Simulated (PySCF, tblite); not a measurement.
# CH₅FN₂O, a complex of two parts: infrared bands, NMR shifts, interaction energy and electronic excitations, part 4 of 4

tblite 0.8.0 and PySCF 2.14.0. Atoms count from 0, parts from 1.

### 9 NMR shieldings: HF/def2-SVP

The job: settings as JSON, then the geometry in Å.

```
{"job": {"kind": "nmr", "xc": "HF", "basis": "def2-SVP", "pop": false}, "charge": 0, "multiplicity": 1, "parts": [{"atoms": "0-7", "charge": 0, "multiplicity": 1}, {"atoms": "8-9", "charge": 0, "multiplicity": 1}]}
N      1.161567    -0.155251    -0.050388
C      0.024244     0.570297     0.136767
N     -1.147716    -0.019565    -0.201149
O      0.075035     1.716612     0.594711
H      1.126413    -1.160852    -0.136541
H      2.002339     0.245726     0.342071
H     -1.957949     0.599940    -0.160378
H     -1.177155    -0.836609    -0.792400
F     -2.292161     2.405373     0.379160
H     -1.339995     2.316601     0.537299
```

With the program's defaults for keys left out, this is: GIAO HF/def2-SVP NMR shielding, non-relativistic, gas phase.

What it wrote:

```text
final grid: 82864 points
cycle   1  E = -323.6341513258  dE =  7.603e-01  |g| = 8.123e-01  |ddm| = 2.933e+00
cycle   2  E = -323.7292143854  dE = -9.506e-02  |g| = 4.976e-01  |ddm| = 1.030e+00
cycle   3  E = -323.7731432053  dE = -4.393e-02  |g| = 7.317e-02  |ddm| = 4.228e-01
cycle   4  E = -323.7746226501  dE = -1.479e-03  |g| = 2.736e-02  |ddm| = 7.892e-02
cycle   5  E = -323.7748250168  dE = -2.024e-04  |g| = 6.933e-03  |ddm| = 3.146e-02
cycle   6  E = -323.7748541334  dE = -2.912e-05  |g| = 2.457e-03  |ddm| = 1.375e-02
cycle   7  E = -323.7748588880  dE = -4.755e-06  |g| = 8.117e-04  |ddm| = 6.873e-03
cycle   8  E = -323.7748592588  dE = -3.708e-07  |g| = 2.795e-04  |ddm| = 1.794e-03
cycle   9  E = -323.7748592997  dE = -4.094e-08  |g| = 7.359e-05  |ddm| = 5.741e-04
cycle  10  E = -323.7748593032  dE = -3.530e-09  |g| = 2.258e-05  |ddm| = 1.630e-04
cycle  11  E = -323.7748593035  dE = -2.295e-10  |g| = 6.431e-06  |ddm| = 3.623e-05
converged SCF energy = -323.7748593035

GIAO shielding tensors (ppm)
atom      isotropic    diamagn.    paramagn.     s11        s22        s33       span
  0 N      200.965     318.268    -117.303    142.252    190.287    270.357    128.105
  1 C       36.288     243.784    -207.496    -36.477     22.078    123.262    159.739
  2 N      199.856     320.400    -120.545    134.122    203.712    261.734    127.611
  3 O      112.733     394.269    -281.535    -17.962     17.735    338.427    356.389
  4 H       28.547      32.650      -4.103     22.840     26.518     36.284     13.444
  5 H       28.202      30.687      -2.485     22.438     25.106     37.061     14.623
  6 H       25.579      30.339      -4.761     16.322     24.184     36.230     19.908
  7 H       28.430      33.042      -4.612     22.833     26.443     36.015     13.181
  8 F      413.548     471.461     -57.912    344.944    392.765    502.936    157.991
  9 H       20.087      24.484      -4.396      4.771     10.948     44.542     39.771

== part 1 alone, relaxed ==
final grid: 65888 points
cycle   1  E = -223.6872474723  dE =  8.321e-01  |g| = 7.705e-01  |ddm| = 2.773e+00
cycle   2  E = -223.7624285678  dE = -7.518e-02  |g| = 5.680e-01  |ddm| = 1.218e+00
cycle   3  E = -223.8212702749  dE = -5.884e-02  |g| = 6.065e-02  |ddm| = 5.383e-01
cycle   4  E = -223.8226722513  dE = -1.402e-03  |g| = 1.847e-02  |ddm| = 7.859e-02
cycle   5  E = -223.8228173472  dE = -1.451e-04  |g| = 6.464e-03  |ddm| = 3.275e-02
cycle   6  E = -223.8228467978  dE = -2.945e-05  |g| = 2.755e-03  |ddm| = 1.755e-02
cycle   7  E = -223.8228525094  dE = -5.712e-06  |g| = 7.192e-04  |ddm| = 9.556e-03
cycle   8  E = -223.8228528466  dE = -3.373e-07  |g| = 1.703e-04  |ddm| = 2.265e-03
cycle   9  E = -223.8228528619  dE = -1.524e-08  |g| = 5.926e-05  |ddm| = 3.109e-04
cycle  10  E = -223.8228528642  dE = -2.290e-09  |g| = 1.374e-05  |ddm| = 1.276e-04
cycle  11  E = -223.8228528643  dE = -1.451e-10  |g| = 3.491e-06  |ddm| = 3.281e-05
converged SCF energy = -223.8228528643

GIAO shielding tensors (ppm)
atom      isotropic    diamagn.    paramagn.     s11        s22        s33       span
  0 N      202.571     318.557    -115.986    145.816    187.644    274.253    128.437
  1 C       41.656     242.455    -200.800    -48.953     55.228    118.692    167.645
  2 N      202.575     318.590    -116.015    145.827    187.646    274.252    128.425
  3 O       51.604     394.530    -342.926   -103.189    -97.615    355.617    458.805
  4 H       28.841      32.531      -3.690     23.337     27.170     36.017     12.680
  5 H       28.745      30.988      -2.242     23.254     25.423     37.559     14.305
  6 H       28.746      31.016      -2.270     23.255     25.423     37.560     14.305
  7 H       28.842      32.558      -3.716     23.338     27.171     36.017     12.680

== part 2 alone, relaxed ==
final grid: 16976 points
cycle   1  E = -99.9010091565  dE = -1.751e-01  |g| = 4.188e-01  |ddm| = 9.589e-01
cycle   2  E = -99.9257972150  dE = -2.479e-02  |g| = 2.093e-01  |ddm| = 3.650e-01
cycle   3  E = -99.9321483380  dE = -6.351e-03  |g| = 2.226e-02  |ddm| = 1.133e-01
cycle   4  E = -99.9322806783  dE = -1.323e-04  |g| = 6.120e-03  |ddm| = 1.604e-02
cycle   5  E = -99.9322948582  dE = -1.418e-05  |g| = 1.056e-03  |ddm| = 6.178e-03
cycle   6  E = -99.9322954091  dE = -5.510e-07  |g| = 1.394e-04  |ddm| = 1.406e-03
cycle   7  E = -99.9322954190  dE = -9.869e-09  |g| = 9.877e-06  |ddm| = 2.376e-04
cycle   8  E = -99.9322954191  dE = -4.198e-11  |g| = 9.841e-07  |ddm| = 1.587e-05
converged SCF energy = -99.9322954191

GIAO shielding tensors (ppm)
atom      isotropic    diamagn.    paramagn.     s11        s22        s33       span
  0 F      425.515     462.223     -36.708    397.443    397.444    481.657     84.214
  1 H       28.929      29.948      -1.019     21.530     21.530     43.728     22.198
```

Wall time 3.9 s (1 thread of Intel Xeon Platinum 8259CL at 2.50GHz, shared host); peak memory 0.43 GiB.

In short: σ C1 36.3, N2 199.9, N0 201.0, O3 112.7, H9 20.09, H6 25.58 ppm.

### 10 NMR shieldings: BP86/pcSseg-1

The job, as its differences from that of step 9:

```diff
@@ -1,2 +1,2 @@
-{"job": {"kind": "nmr", "xc": "HF", "basis": "def2-SVP", "pop": false}, "charge": 0, "multiplicity": 1, "parts": [{"atoms": "0-7", "charge": 0, "multiplicity": 1}, {"atoms": "8-9", "charge": 0, "multiplicity": 1}]}
+{"job": {"kind": "nmr", "xc": "BP86", "basis": "pcSseg-1", "pop": false}, "charge": 0, "multiplicity": 1, "parts": [{"atoms": "0-7", "charge": 0, "multiplicity": 1}, {"atoms": "8-9", "charge": 0, "multiplicity": 1}]}
 N      1.161567    -0.155251    -0.050388
```

Level: GIAO BP86/pcSseg-1 NMR shielding, non-relativistic, gas phase.

What it wrote:

```text
coarse grid: 8488 points
cycle   1  E = -325.4833264804  dE =  6.792e-01  |g| = 1.036e+00  |ddm| = 2.620e+00
cycle   2  E = -324.5984715778  dE =  8.849e-01  |g| = 2.325e+00  |ddm| = 2.544e+00
cycle   3  E = -325.6108690634  dE = -1.012e+00  |g| = 5.499e-01  |ddm| = 2.205e+00
cycle   4  E = -325.6698891596  dE = -5.902e-02  |g| = 9.921e-02  |ddm| = 3.983e-01
cycle   5  E = -325.6711065617  dE = -1.217e-03  |g| = 4.367e-02  |ddm| = 7.209e-02
cycle   6  E = -325.6715008154  dE = -3.943e-04  |g| = 1.083e-02  |ddm| = 3.546e-02
cycle   7  E = -325.6715267291  dE = -2.591e-05  |g| = 2.846e-03  |ddm| = 9.852e-03
cycle   8  E = -325.6715280860  dE = -1.357e-06  |g| = 1.138e-03  |ddm| = 2.269e-03
final grid: 82864 points
cycle   9  E = -325.7219432541  dE = -5.139e-05  |g| = 1.120e-02  |ddm| = 2.404e-02
cycle  10  E = -325.7218153987  dE =  1.279e-04  |g| = 2.823e-02  |ddm| = 2.414e-02
cycle  11  E = -325.7219646281  dE = -1.492e-04  |g| = 2.703e-03  |ddm| = 1.905e-02
cycle  12  E = -325.7219659532  dE = -1.325e-06  |g| = 4.249e-04  |ddm| = 1.833e-03
cycle  13  E = -325.7219659824  dE = -2.928e-08  |g| = 2.161e-04  |ddm| = 4.101e-04
cycle  14  E = -325.7219659920  dE = -9.545e-09  |g| = 4.174e-05  |ddm| = 1.546e-04
cycle  15  E = -325.7219659923  dE = -3.211e-10  |g| = 1.402e-05  |ddm| = 3.421e-05
converged SCF energy = -325.7219659923

GIAO shielding tensors (ppm)
atom      isotropic    diamagn.    paramagn.     s11        s22        s33       span
  0 N      173.294     320.994    -147.701    116.683    151.414    251.783    135.100
  1 C       20.904     243.580    -222.676    -49.118     22.397     89.435    138.553
  2 N      169.635     323.524    -153.890    105.205    166.142    237.558    132.353
  3 O       59.163     398.191    -339.028    -60.809    -41.412    279.710    340.520
  4 H       27.943      32.413      -4.470     22.649     26.270     34.909     12.259
  5 H       27.903      30.500      -2.597     23.178     24.778     35.752     12.574
  6 H       24.910      30.141      -5.231     16.001     23.814     34.917     18.916
  7 H       27.792      32.930      -5.139     22.791     26.251     34.333     11.542
  8 F      392.990     471.856     -78.866    300.699    361.423    516.847    216.148
  9 H       21.579      25.437      -3.858      7.033     12.658     45.047     38.014

== part 1 alone, relaxed ==
coarse grid: 6776 points
cycle   1  E = -225.0447078366  dE =  6.607e-01  |g| = 9.667e-01  |ddm| = 2.448e+00
cycle   2  E = -223.7473282676  dE =  1.297e+00  |g| = 2.548e+00  |ddm| = 3.580e+00
cycle   3  E = -225.1723612950  dE = -1.425e+00  |g| = 4.846e-01  |ddm| = 3.254e+00
cycle   4  E = -225.2181851097  dE = -4.582e-02  |g| = 1.704e-01  |ddm| = 4.266e-01
cycle   5  E = -225.2234664167  dE = -5.281e-03  |g| = 3.094e-02  |ddm| = 8.653e-02
cycle   6  E = -225.2236499088  dE = -1.835e-04  |g| = 1.221e-02  |ddm| = 2.630e-02
cycle   7  E = -225.2236872711  dE = -3.736e-05  |g| = 1.253e-03  |ddm| = 1.203e-02
cycle   8  E = -225.2236875747  dE = -3.035e-07  |g| = 2.205e-04  |ddm| = 1.134e-03
final grid: 65888 points
cycle   9  E = -225.2621061137  dE = -2.149e-05  |g| = 9.001e-03  |ddm| = 1.628e-02
cycle  10  E = -225.2620213455  dE =  8.477e-05  |g| = 2.270e-02  |ddm| = 1.981e-02
cycle  11  E = -225.2621192823  dE = -9.794e-05  |g| = 2.694e-03  |ddm| = 1.675e-02
cycle  12  E = -225.2621206363  dE = -1.354e-06  |g| = 4.255e-04  |ddm| = 1.867e-03
cycle  13  E = -225.2621206813  dE = -4.507e-08  |g| = 1.089e-04  |ddm| = 5.005e-04
cycle  14  E = -225.2621206840  dE = -2.622e-09  |g| = 2.097e-05  |ddm| = 8.665e-05
cycle  15  E = -225.2621206841  dE = -9.385e-11  |g| = 5.598e-06  |ddm| = 1.711e-05
converged SCF energy = -225.2621206841

GIAO shielding tensors (ppm)
atom      isotropic    diamagn.    paramagn.     s11        s22        s33       span
  0 N      173.799     321.029    -147.230    116.398    148.722    256.277    139.879
  1 C       25.731     242.683    -216.952    -61.066     54.567     83.693    144.759
  2 N      173.801     321.066    -147.265    116.402    148.727    256.273    139.871
  3 O        1.849     400.179    -398.330   -163.767   -116.708    286.021    449.788
  4 H       27.999      32.235      -4.237     22.701     26.785     34.510     11.810
  5 H       28.417      30.793      -2.375     24.080     25.077     36.094     12.014
  6 H       28.418      30.824      -2.406     24.081     25.078     36.095     12.014
  7 H       27.999      32.264      -4.265     22.701     26.787     34.510     11.809

== part 2 alone, relaxed ==
coarse grid: 1712 points
cycle   1  E = -100.3736350609  dE =  9.723e-03  |g| = 5.476e-01  |ddm| = 8.846e-01
cycle   2  E = -100.3023040996  dE =  7.133e-02  |g| = 9.127e-01  |ddm| = 6.303e-01
cycle   3  E = -100.4189658983  dE = -1.167e-01  |g| = 1.720e-02  |ddm| = 3.852e-01
cycle   4  E = -100.4190094033  dE = -4.350e-05  |g| = 4.251e-03  |ddm| = 1.037e-02
cycle   5  E = -100.4190120674  dE = -2.664e-06  |g| = 5.418e-04  |ddm| = 1.746e-03
final grid: 16976 points
cycle   6  E = -100.4316066319  dE = -1.337e-05  |g| = 7.103e-03  |ddm| = 9.434e-03
cycle   7  E = -100.4315961617  dE =  1.047e-05  |g| = 1.149e-02  |ddm| = 7.506e-03
cycle   8  E = -100.4316138591  dE = -1.770e-05  |g| = 1.544e-04  |ddm| = 4.500e-03
cycle   9  E = -100.4316138649  dE = -5.841e-09  |g| = 2.766e-05  |ddm| = 1.526e-04
cycle  10  E = -100.4316138650  dE = -1.194e-10  |g| = 3.669e-06  |ddm| = 1.467e-05
converged SCF energy = -100.4316138650

GIAO shielding tensors (ppm)
atom      isotropic    diamagn.    paramagn.     s11        s22        s33       span
  0 F      407.773     464.578     -56.805    370.583    370.584    482.152    111.569
  1 H       29.820      29.874      -0.053     22.737     22.737     43.987     21.251
```

Run time: 22 s. Hardware: 1 thread of Intel Xeon Platinum 8259CL at 2.50GHz, shared host; peak memory 0.48 GiB.

In short: δ C1 158.8, N2 93.5, N0 89.8, O3 273.4, H9 9.69, H6 6.36 ppm.

### 11 Run by run: NMR shifts

Isotropic shieldings (ppm) of some atoms, chosen among heavy atoms and hydrogens apart, with basis size and wall time:

```tsv
run	C1	H9	H7	N2	N0	O3	F8	functions	time
PBE0/pcSseg-1	20.9	20.94	27.68	174.0	177.2	62.4	397.8	110	21 s
HF/def2-SVP	36.3	20.09	28.43	199.9	201.0	112.7	413.5	95	3.9 s
BP86/pcSseg-1	20.9	21.58	27.79	169.6	173.3	59.2	393.0	110	22 s
```

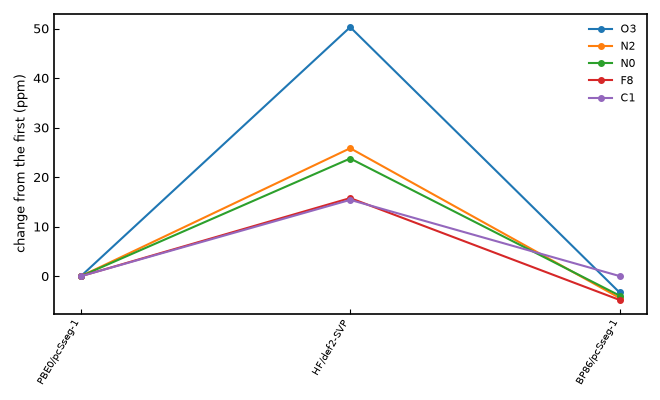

How five of the tabulated atoms move from run to run.

### 12 Side by side

Energies in kcal/mol, with wall time:

```tsv
run	counterpoise	BSSE	electrostatic	Pauli	orbital	dispersion	time
PBE0-D3(BJ)/def2-TZVP	-17.62	1.09	-29.99	32.28	-20.25	-0.74	33 s
BLYP-D3(BJ)/def2-TZVP	-15.82	1.54	-30.20	36.73	-22.15	-1.73	44 s
```

### 13 Summary of results

The summary covers parts 1 to 4.

| quantity | value |
| --- | --- |
| binding energy (GFN2-xTB) | -16.16 kcal/mol |
| strongest single infrared mode (GFN2-xTB) | 2765 cm⁻¹ |
| point group | C1 |
| rotational constants (main isotopes) | 10.90, 2.81, 2.24 GHz |
| 13C shifts against TMS (PBE0/pcSseg-1) | 163.5 ppm |
| 1H shifts against TMS (PBE0/pcSseg-1) | 10.33, 6.41, 3.60, 3.58, 3.43 ppm |
| 15N shifts against NH3 (PBE0/pcSseg-1) | 91.7, 88.5 ppm |
| 17O shifts against H2O (PBE0/pcSseg-1) | 272.1 ppm |
| 19F shifts against CFCl3 (PBE0/pcSseg-1) | -220.5 ppm |
| largest proton shift on binding | H9, +8.31 ppm |
| interaction energy, counterpoise (PBE0-D3(BJ)/def2-TZVP) | -17.62 kcal/mol |
| superposition error | 1.09 kcal/mol |
| binding energy (with deformation) | -14.98 kcal/mol |
| ΔG of binding, 298 K, 1 atm (xTB thermal terms) | -5.7 kcal/mol |
| lowest singlet (PBE0/def2-SVPD) | 7.18 eV (173 nm), f = 0.000 |
| brightest single state of those computed | state 5, 7.94 eV, f = 0.217 |
| lowest triplet | 6.37 eV |
| range of the shielding of O3 | 59.2 to 112.7 ppm |
| range of the interaction energy over the runs of this table | -17.62 to -15.82 kcal/mol |

What this shows: In the structure that the search hands on, at its xTB geometry, the leading contact, judged by the atoms' radii, is H9···O3 (hydrogen bond, 1.51 Å). Further contacts there: H6···F8 (hydrogen bond, 2.17 Å). A later relaxation moves these distances. No mode is imaginary at GFN2-xTB; the softest lies at 59 cm⁻¹. Over 16 steps the energy fell by 0.123 eV; of the close pairs, N2–H6 changed most, 0.984 to 1.021 Å. No frequency check was run at this level, so the end point may be a saddle. At PBE0/pcSseg-1: The widest tensor belongs to O3: span 351 ppm, with a paramagnetic part of -336 ppm. On binding (GIAO PBE0/pcSseg-1 NMR shielding, non-relativistic, gas phase), H9 moves most among the protons, 8.31 ppm downfield. The attractive terms split as electrostatic 59 %, orbital 40 %, dispersion 1 %, against 32.28 kcal/mol of Pauli repulsion. With harmonic xTB thermal terms the free energy of binding in the gas phase is about -5.7 kcal/mol; soft modes make that rough. The first singlet state (HOMO→LUMO 0.39, HOMO−1→LUMO 0.34) lies at 7.18 eV and is dark; of the 6 states computed, the strongest absorption comes from state 5 at 7.94 eV (the last state computed is bright too, and its partners may lie past the list). The lowest triplet lies 0.81 eV below the lowest singlet (triplets in Tamm-Dancoff, singlets in full TDDFT). In ppm, O3 moves most: its shielding spreads over 53.6 ppm, from 59.2 (BP86/pcSseg-1) to 112.7 (HF/def2-SVP). The interaction energy runs from -17.62 (PBE0-D3(BJ)/def2-TZVP) to -15.82 kcal/mol (BLYP-D3(BJ)/def2-TZVP).
